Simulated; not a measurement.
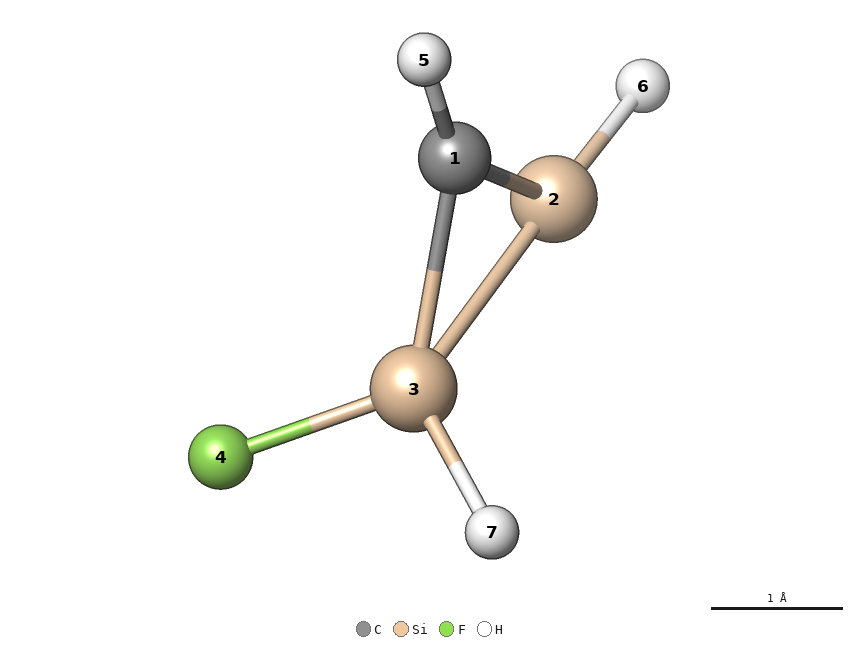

The view is orthographic, and the bar gives the scale. The geometry was computed by an optimisation with PBE0-D4/def2-TZVP. No frequency run is at hand to confirm it as a minimum.

Reconstruct the coordinates (Å) as seen: x to the right, y up, z towards the viewer, origin at the mean of the atomic positions.

```xyz
7
CH3FSi2
C   -0.02   0.85   0.52
Si   0.74   0.53  -0.99
Si  -0.34  -0.92   0.24
F   -1.82  -1.44  -0.06
H   -0.25   1.60   1.26
H    1.42   1.40  -2.00
H    0.27  -2.02   1.02
```

The PBE0-D4/def2-TZVP run behind this (7 atoms in its input) took 14 s on 2 threads of Intel Xeon Platinum 8488C. The host was shared, so the time is rough. The program was a development build.
